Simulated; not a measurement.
# Carriers in Ge (2H polytype, cell built by hand), part 2 of 3

Wanted: the gap, valleys, effective masses and constant-relaxation-time transport of Ge (2H polytype, cell built by hand).

DFT r2SCAN, scalar-relativistic, plane waves, PAW; PAW set soft_1.

So far, gap on the ground-state mesh (eV): step 3 (relaxing the structure, k-mesh 12×12×8, smearing width 0.1 …) 0.0983; step 4 (k-mesh 9×9×6, smearing width 0.01 eV) 0.0982; step 5 (k-mesh 9×9×6, smearing width 0.01 eV, other force threshold) 0.0993. The relaxed cell has a = 3.994, c = 6.599 Å (conventional setting).

This is not the structure that Ge takes at ambient pressure and room temperature (diamond type); it is a model or a phase of other conditions.

### Step 6. Bands over the whole zone

Transport needs the bands over the whole zone. They are solved at fixed density on 18×18×8 points, with empty bands.

The input, input.yaml:

```yaml
crystal:
  lattice:
    - [3.9943878352, 0.0, 0.0]
    - [-1.9971939176, 3.4592413378, 0.0]
    - [0.0, 0.0, 6.5993598384]
  atoms:
    - { symbol: Ge, position: [0.3333333333, 0.6666666667, 0.5629593093] }
    - { symbol: Ge, position: [0.6666666667, 0.3333333333, 0.0629593093] }
    - { symbol: Ge, position: [0.3333333333, 0.6666666667, 0.9370406907] }
    - { symbol: Ge, position: [0.6666666667, 0.3333333333, 0.4370406907] }
kpoints:
  mp_grid: { grid: [9, 9, 6] }
  band_path:
    path:
      - [[0.0, 0.0, 0.0], [0.5, 0.0, 0.0], [0.33333333, 0.33333333, 0.0], [0.0, 0.0, 0.0], [0.0, 0.0, 0.5], [0.5, 0.0, 0.5], [0.33333333, 0.33333333, 0.5], [0.0, 0.0, 0.5]]
      - [[0.5, 0.0, 0.5], [0.5, 0.0, 0.0]]
      - [[0.33333333, 0.33333333, 0.5], [0.33333333, 0.33333333, 0.0]]
    npoints: 8
hamiltonian:
  xc: r2scan
  pseudopotentials: { kind: paw, paw: { folder: soft_1 } }
scf:
  occupations: { method: gaussian, width: 0.01 }
  n_extra_bands: 10
output:
  eigenvalues: true
  boltztrap: { nscf_kmesh: [18, 18, 8] }
checkpoint:
  read: start.run
  write: ck
  compress: false
  write_wavefunctions: false
  write_every: 100000
```

On the command line:

```console
$ dft run input.yaml --threads 4 --pin off --max-ram 9216MiB --backend cpu --events-out ev --progress --plain --runs-dir out
```

Numbers of over 12 decimals in the logs are rounded to 6 here.

The log of the run:

```text
[...]
Crystal: 4 atoms, lattice volume = 91.187 Å³
Basis set: ecut = 500 eV, 2311 PW (Γ), exchange–correlation on 120×120×200 points (64 copies of the dense FFT grid, shifted against one another)
Bands: 38, of which v1, the nominal top of the filled ones, is band 28 counted from 1 (27 counted from 0)
Symmetry: 24 space group operations
[...]
k-points: 48 of 486
[...]
SCF iter   2: F=-17211.587593 eV  HF=-17211.587593 eV  |F-HF|=5.71e-10  |Δ(HF+E_count)|=   1.37e-7  Δρ=5.22e-7  dr2=1.33e-10  dr2_τ=6.43e-12  ethr=1.00e-12  ⟨swp⟩=5.2  Hψ=6031  notcnv=0
SCF 1 converged in 2 iterations: F = -17211.587593 eV  dr2 = 1.33e-10
[...]
NSCF: frozen V_eff on 75 k-points
[...]
SCF converged after 2 iterations
Free energy (F): -17211.587593 eV
[...]
Internal energy: -17211.587593 eV  (E = F + TS)
E sigma→0 (E₀):  -17211.587593 eV
Fermi energy:    8.484127 eV
[...]
--- Band table (eV; the first three rows and the last of 48) ---
  k-point 0: bands = [... 24 lower, 6.7546, 8.1364, 8.4342, 8.4342, 8.5334, 8.7224, 10.7448, 10.7448, ... 6 higher]
  k-point 1: bands = [... 24 lower, 6.8321, 6.8321, 8.2487, 8.2487, 8.6242, 9.8178, 10.9329, 10.9329, ... 6 higher]
  k-point 2: bands = [... 24 lower, 7.0582, 7.0582, 7.8417, 7.8417, 8.8919, 9.7993, 11.3710, 11.3710, ... 6 higher]
  k-point 47: bands = [... 24 lower, 3.8676, 3.8676, 6.1702, 6.1702, 9.8455, 9.8455, 12.7408, 12.7408, ... 6 higher]
```

It took 29 s on 4 threads of Intel Xeon at 2.50GHz (Skylake/Cascade Lake), shared host; peak memory 0.76 GiB; 1.8 min of CPU time.

The electronic bands at the labelled points (eV, zero at the Fermi level of the run; v1 is the highest filled band, c1 the lowest empty one):

| point | v4 | v3 | v2 | v1 | c1 | c2 | c3 | c4 |
| --- | --- | --- | --- | --- | --- | --- | --- | --- |
| Γ | -1.73 | -0.35 | -0.05 | -0.05 | 0.05 | 0.24 | 2.26 | 2.26 |
| M | -4.92 | -3.39 | -3.07 | -1.70 | 0.59 | 1.79 | 3.67 | 3.79 |
| K | -5.34 | -3.77 | -3.77 | -3.50 | 1.50 | 4.79 | 4.79 | 5.33 |
| Γ | -1.73 | -0.35 | -0.05 | -0.05 | 0.05 | 0.24 | 2.26 | 2.26 |
| A | -1.07 | -1.07 | -1.07 | -1.07 | 0.83 | 0.83 | 3.43 | 3.43 |
| L | -2.83 | -2.83 | -2.70 | -2.70 | 0.59 | 0.59 | 2.22 | 2.22 |
| H | -4.62 | -4.62 | -2.31 | -2.31 | 1.36 | 1.36 | 4.26 | 4.26 |
| A | -1.07 | -1.07 | -1.07 | -1.07 | 0.83 | 0.83 | 3.43 | 3.43 |
| jump to L | -2.83 | -2.83 | -2.70 | -2.70 | 0.59 | 0.59 | 2.22 | 2.22 |
| M | -4.92 | -3.39 | -3.07 | -1.70 | 0.59 | 1.79 | 3.67 | 3.79 |
| jump to H | -4.62 | -4.62 | -2.31 | -2.31 | 1.36 | 1.36 | 4.26 | 4.26 |
| K | -5.34 | -3.77 | -3.77 | -3.50 | 1.50 | 4.79 | 4.79 | 5.33 |

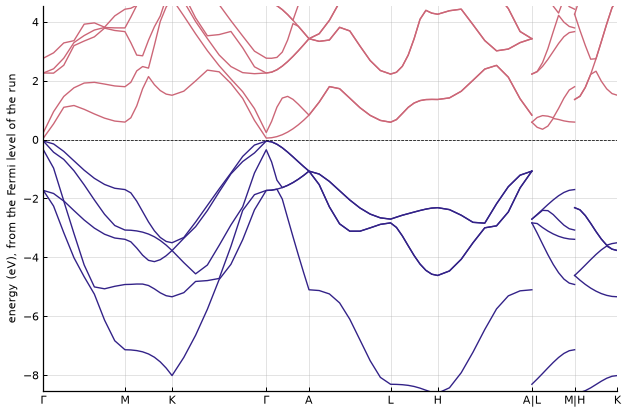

Electronic bands along the path; lines of filled and empty bands in two colours.

On this path the gap is direct, 0.10 eV, with the valence top at Γ and the conduction bottom at Γ.

### Step 7. Search between mesh points

An extremum need not lie on a mesh point. Small steps around each candidate give slope and curvature, and a Newton step moves towards the true extremum.

input.yaml, the sections that differ from step 6:

```yaml
kpoints:
  mp_grid: { grid: [9, 9, 6] }
output:
  eigenvalues: true
  eigenstates:
    kpoints:
      - [0.0, 0.444444444, 0.375]
      - [0.032075015, 0.428406937, 0.375]
      - [0.0, 0.472222222, 0.375]
      - [0.0, 0.444444444, 0.427992993]
      - [0.022680461, 0.452746069, 0.375]
      - [0.022680461, 0.413462359, 0.375]
      - [0.022680461, 0.433104214, 0.412471705]
      - [0.022680461, 0.433104214, 0.337528295]
      - [0.0, 0.464086299, 0.412471705]
      - [0.0, 0.464086299, 0.337528295]
      - [-0.032075015, 0.460481952, 0.375]
      - [0.0, 0.416666667, 0.375]
      - [0.0, 0.444444444, 0.322007007]
      - [-0.022680461, 0.43614282, 0.375]
      - [-0.022680461, 0.47542653, 0.375]
      - [-0.022680461, 0.455784675, 0.337528295]
      - [-0.022680461, 0.455784675, 0.412471705]
      - [0.0, 0.424802589, 0.337528295]
      - [0.0, 0.424802589, 0.412471705]
# crystal, hamiltonian, scf, checkpoint: as in step 6
```

The log of the run:

```text
[...]
Crystal: 4 atoms, lattice volume = 91.187 Å³
Basis set: ecut = 500 eV, 2311 PW (Γ), exchange–correlation on 120×120×200 points (64 copies of the dense FFT grid, shifted against one another)
Bands: 38, of which v1, the nominal top of the filled ones, is band 28 counted from 1 (27 counted from 0)
Symmetry: 24 space group operations
[...]
k-points: 48 of 486
[...]
SCF iter   2: F=-17211.587593 eV  HF=-17211.587593 eV  |F-HF|=5.71e-10  |Δ(HF+E_count)|=   1.37e-7  Δρ=5.22e-7  dr2=1.33e-10  dr2_τ=6.43e-12  ethr=1.00e-12  ⟨swp⟩=5.2  Hψ=6031  notcnv=0
SCF 1 converged in 2 iterations: F = -17211.587593 eV  dr2 = 1.33e-10
[...]
SCF converged after 2 iterations
Free energy (F): -17211.587593 eV
[...]
Internal energy: -17211.587593 eV  (E = F + TS)
E sigma→0 (E₀):  -17211.587593 eV
Fermi energy:    8.484127 eV
[...]
--- Band table (eV; the first three rows and the last of 48) ---
  k-point 0: bands = [... 24 lower, 6.7546, 8.1364, 8.4342, 8.4342, 8.5334, 8.7224, 10.7448, 10.7448, ... 6 higher]
  k-point 1: bands = [... 24 lower, 6.8321, 6.8321, 8.2487, 8.2487, 8.6242, 9.8178, 10.9329, 10.9329, ... 6 higher]
  k-point 2: bands = [... 24 lower, 7.0582, 7.0582, 7.8417, 7.8417, 8.8919, 9.7993, 11.3710, 11.3710, ... 6 higher]
  k-point 47: bands = [... 24 lower, 3.8676, 3.8676, 6.1702, 6.1702, 9.8455, 9.8455, 12.7408, 12.7408, ... 6 higher]
```

Wall time 8.6 s (4 threads); peak memory 0.65 GiB; 30 s of CPU time.

### Step 8. Search between mesh points

input.yaml, the sections that differ from step 7:

```yaml
output:
  eigenvalues: true
  eigenstates:
    kpoints:
      - [0.0, 0.453680946, 0.371985256]
      - [0.010691672, 0.44833511, 0.371985256]
      - [0.0, 0.462940206, 0.371985256]
      - [0.0, 0.453680946, 0.389649587]
      - [0.007560154, 0.456448155, 0.371985256]
      - [0.007560154, 0.443353584, 0.371985256]
      - [0.007560154, 0.449900869, 0.384475824]
      - [0.007560154, 0.449900869, 0.359494688]
      - [0.0, 0.460228231, 0.384475824]
      - [0.0, 0.460228231, 0.359494688]
      - [-0.010691672, 0.459026782, 0.371985256]
      - [0.0, 0.444421687, 0.371985256]
      - [0.0, 0.453680946, 0.354320925]
      - [-0.007560154, 0.450913738, 0.371985256]
      - [-0.007560154, 0.464008308, 0.371985256]
      - [-0.007560154, 0.457461023, 0.359494688]
      - [-0.007560154, 0.457461023, 0.384475824]
      - [0.0, 0.447133661, 0.359494688]
      - [0.0, 0.447133661, 0.384475824]
# crystal, kpoints, hamiltonian, scf, checkpoint: as in step 7
```

The log of the run:

```text
[...]
Crystal: 4 atoms, lattice volume = 91.187 Å³
Basis set: ecut = 500 eV, 2311 PW (Γ), exchange–correlation on 120×120×200 points (64 copies of the dense FFT grid, shifted against one another)
Bands: 38, of which v1, the nominal top of the filled ones, is band 28 counted from 1 (27 counted from 0)
Symmetry: 24 space group operations
[...]
k-points: 48 of 486
[...]
--- Band table (eV; the first three rows and the last of 48) ---
  k-point 0: bands = [... 24 lower, 6.7546, 8.1364, 8.4342, 8.4342, 8.5334, 8.7224, 10.7448, 10.7448, ... 6 higher]
  k-point 1: bands = [... 24 lower, 6.8321, 6.8321, 8.2487, 8.2487, 8.6242, 9.8178, 10.9329, 10.9329, ... 6 higher]
  k-point 2: bands = [... 24 lower, 7.0582, 7.0582, 7.8417, 7.8417, 8.8919, 9.7993, 11.3710, 11.3710, ... 6 higher]
  k-point 47: bands = [... 24 lower, 3.8676, 3.8676, 6.1702, 6.1702, 9.8455, 9.8455, 12.7408, 12.7408, ... 6 higher]
[key lines of the parts left out:]
SCF converged after 2 iterations
Free energy (F): -17211.587593 eV
Fermi energy:    8.484127 eV
```

It took 8 s on 4 threads; peak memory 0.65 GiB.

### Step 9. Curvature at the band edges

Central differences along 13 directions give the curvature at each extremum. Two step lengths are used, which the caption names.

input.yaml, the sections that differ from step 8:

```yaml
output:
  eigenvalues: true
  eigenstates:
    kpoints:
      - [0.0, 0.0, 0.0]
      - [0.005085813, -0.002542906, 0.0]
      - [0.0, 0.004404443, 0.0]
      - [0.0, 0.0, 0.008402566]
      - [0.003596213, 0.001316305, 0.0]
      - [0.003596213, -0.004912518, 0.0]
      - [0.003596213, -0.001798106, 0.005941511]
      - [0.003596213, -0.001798106, -0.005941511]
      [... 204 more points cut here ...]
# crystal, kpoints, hamiltonian, scf, checkpoint: as in step 8
```

The log of the run:

```text
[...]
Crystal: 4 atoms, lattice volume = 91.187 Å³
Basis set: ecut = 500 eV, 2311 PW (Γ), exchange–correlation on 120×120×200 points (64 copies of the dense FFT grid, shifted against one another)
Bands: 38, of which v1, the nominal top of the filled ones, is band 28 counted from 1 (27 counted from 0)
Symmetry: 24 space group operations
[...]
k-points: 48 of 486
[...]
SCF iter   2: F=-17211.587593 eV  HF=-17211.587593 eV  |F-HF|=5.71e-10  |Δ(HF+E_count)|=   1.37e-7  Δρ=5.22e-7  dr2=1.33e-10  dr2_τ=6.43e-12  ethr=1.00e-12  ⟨swp⟩=5.2  Hψ=6031  notcnv=0
SCF 1 converged in 2 iterations: F = -17211.587593 eV  dr2 = 1.33e-10
[...]
SCF converged after 2 iterations
Free energy (F): -17211.587593 eV
[...]
Internal energy: -17211.587593 eV  (E = F + TS)
E sigma→0 (E₀):  -17211.587593 eV
Fermi energy:    8.484127 eV
[...]
--- Band table (eV; the first three rows and the last of 48) ---
  k-point 0: bands = [... 24 lower, 6.7546, 8.1364, 8.4342, 8.4342, 8.5334, 8.7224, 10.7448, 10.7448, ... 6 higher]
  k-point 1: bands = [... 24 lower, 6.8321, 6.8321, 8.2487, 8.2487, 8.6242, 9.8178, 10.9329, 10.9329, ... 6 higher]
  k-point 2: bands = [... 24 lower, 7.0582, 7.0582, 7.8417, 7.8417, 8.8919, 9.7993, 11.3710, 11.3710, ... 6 higher]
  k-point 47: bands = [... 24 lower, 3.8676, 3.8676, 6.1702, 6.1702, 9.8455, 9.8455, 12.7408, 12.7408, ... 6 higher]
```

Run time: 28 s. Hardware: 4 threads; peak memory 0.81 GiB; 1.7 min of CPU time.

This step gave:

- gap: 0.0993 eV
- least direct gap at the extrema: 0.0993 eV

Principal masses from central differences at 0.008 and 0.03 1/Å; none where several bands meet, where no mass tensor could be fitted or where the gap at the point is too small for a parabola. Band extrema:

```csv
band,point,k1,k2,k3,valleys in the zone,degeneracy,E - E_VBM (eV),direct gap there (eV),m1 (m_e),m2 (m_e),m3 (m_e),DOS mass of one valley (m_e),conductivity mass (m_e),non-parabolicity (1/eV)
conduction,Γ,0,0,0,1,1,0.0993,0.0993,-,-,-,-,-,-
conduction,"(0,0.45,0.37)",0,0.4519,0.3707,12,1,0.397,2.685,0.149,0.162,5.15,0.499,0.23,-
conduction,M,0,-0.5,0,3,1,0.6431,2.292,0.108,1.29,1.37,0.576,0.28,0.18
valence,Γ,0,0,0,1,2,0,0.0993,-,-,-,-,-,-
```

Cartesian directions of the cell. Directional masses, by row:

```
      band          point  branch from the edge  offset from the edge (eV)  m along 100 (m_e)  m along 010 (m_e)  m along 001 (m_e)  m along 110 (m_e)  m along 101 (m_e)  m along 011 (m_e)  m along 111 (m_e)
conduction              Γ                     1                          0             0.0735             0.0735               1.05             0.0735              0.137              0.137              0.106
conduction  (0,0.45,0.37)                     1                          0              0.162               2.04              0.157                0.3              0.159               0.48               0.29
conduction              M                     1                          0              0.108               1.37               1.28              0.201                0.2               1.33               0.28
   valence              Γ                     1                          0              0.472              0.472              0.468              0.472               0.47               0.47              0.471
```

The refined gap is 0.099 eV, within a few meV of the value on the ground-state mesh.

(Continued in part 3 of 3.)

[Launcher and loader lines and one remark on files are left out of these logs.]

[Logs are printed without paths, hosts, clocks, repeated set-up lines and the standing remarks that a program may print on its own settings, such as how far it seeks lower states.]

[Hosts, paths, dates, database ids (printed as entryN), source tags and the programs' standing remarks are cut or masked in the printed files.]
